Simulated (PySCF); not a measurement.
**C$_{6}$H$_{5}$FSi (SMILES C#CC1=C(F)C=C[SiH2]1): density, localisation and related maps**

```xyz
13

C     3.2124    0.0932    0.1078
C     2.0099    0.1083    0.0574
C     0.6165    0.0830    0.0076
C    -0.1739    1.1495   -0.2313
F     0.2935    2.3945   -0.4559
C    -1.6073    0.9516   -0.2502
C    -2.0178   -0.3033   -0.0225
Si   -0.5220   -1.4186    0.2545
H     4.2602    0.0993    0.1483
H    -2.2498    1.7981   -0.4415
H    -3.0605   -0.5702   -0.0128
H    -0.4312   -1.9597    1.6091
H    -0.3343   -2.4251   -0.7883
```

Geometry: GFN2-xTB.

All numbers below come from PBE0/pcSseg-1, SCF density, gas phase, non-relativistic (PySCF 2.14.0).

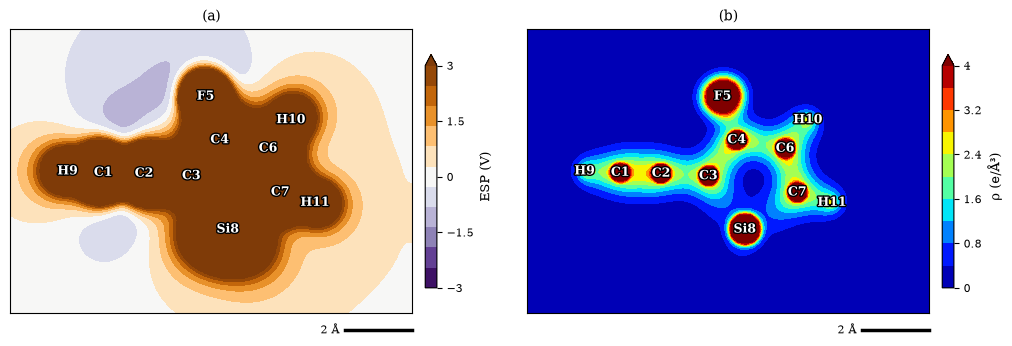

Figure 1. (a) electrostatic potential; (b) total electron density on the plane of atoms C7, C6 and H10.

Interpret the plot.

Atoms in the plane: C, F, Si and H.
C–C (1.20 Å): the density is about 2.7 e/Å³ at the midpoint.
C–F (1.35 Å): ρ is about 2.3 e/Å³ halfway, with its minimum of 1.8 e/Å³ about 0.5 Å from C.
C–Si (1.89 Å): ρ is about 0.93 e/Å³ halfway.
C–H (1.05 Å): ρ at the midpoint is about 2.1 e/Å³.
C–C (1.34 Å): the density is about 2.2 e/Å³ at the midpoint.
In this plane, outside the dense part of the molecule, the potential is most negative (−1.1 V) near C1.

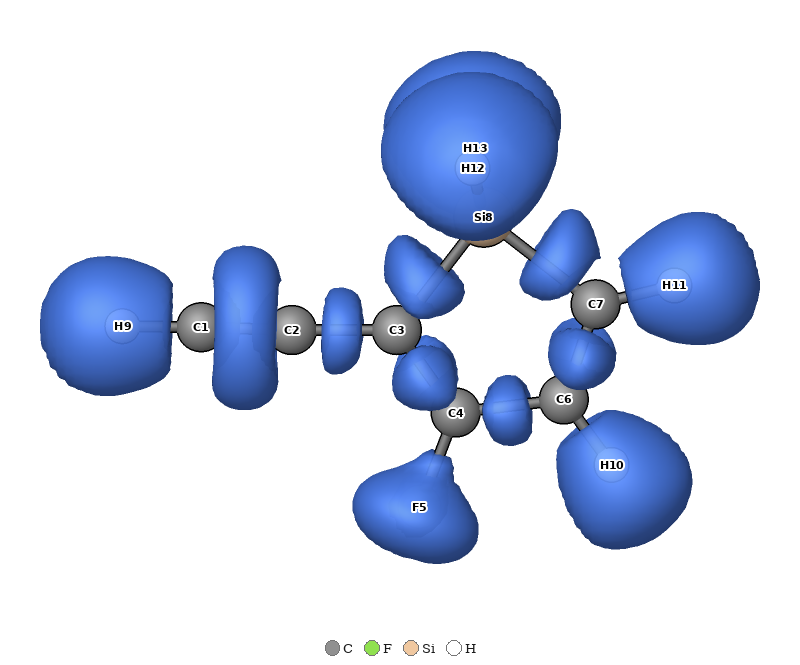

Figure 2. Isosurface of the electron localisation function at 0.75 (blue), seen across its widest extent. Core shells and regions of very low density are left out.

Where are the electrons localised?

The surface consists of five regions between bonded C–C atoms (shared pairs), two regions between bonded C–Si atoms (shared pairs), five regions around hydrogen nuclei and one region on F in which the atom's valence shell and bonds are merged. Along the contacts the grid gives the following. C–C (1.20 Å): the ELF peaks at about 0.85 between the atoms; a multiple bond. C–F (1.35 Å): the ELF peaks at about 0.85 between the atoms: a shared but strongly polarised pair.

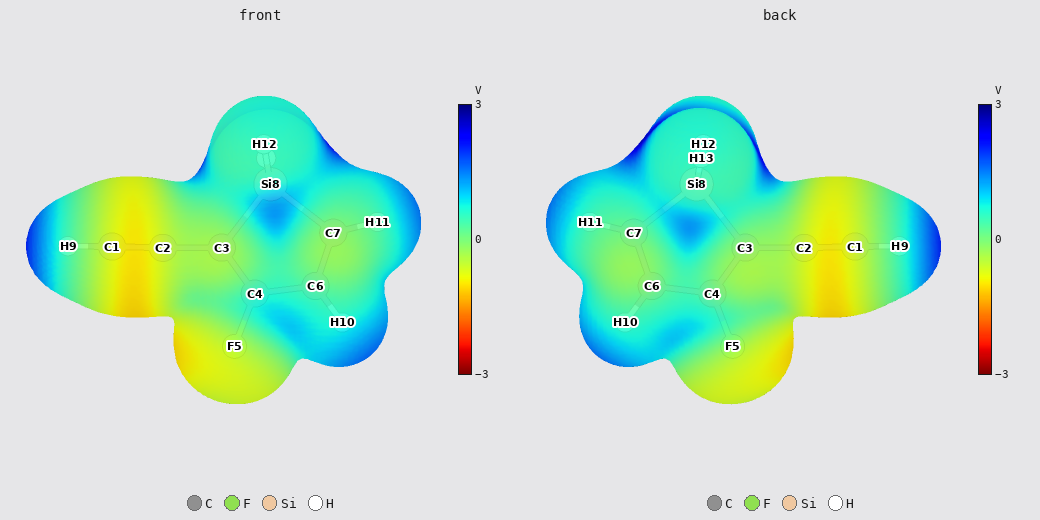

Figure 3. The electrostatic potential painted on the density surface at 0.004 e/bohr³, seen from the front and from behind; red is negative and blue positive.

Describe the electrostatic potential map.

The most negative region (about −1.1 V) lies over C1, C2 and F5, the most positive (about +2.5 V) over Si8.

What dipole moment does the calculation give?

Its dipole moment is 2.16 D.

Cost: the PBE0/pcSseg-1 NMR shielding run behind this (13 atoms in its input) needed 57 s of wall time on one thread of Arm Neoverse N1, with a peak memory of 0.74 GiB. The host was shared with other jobs.
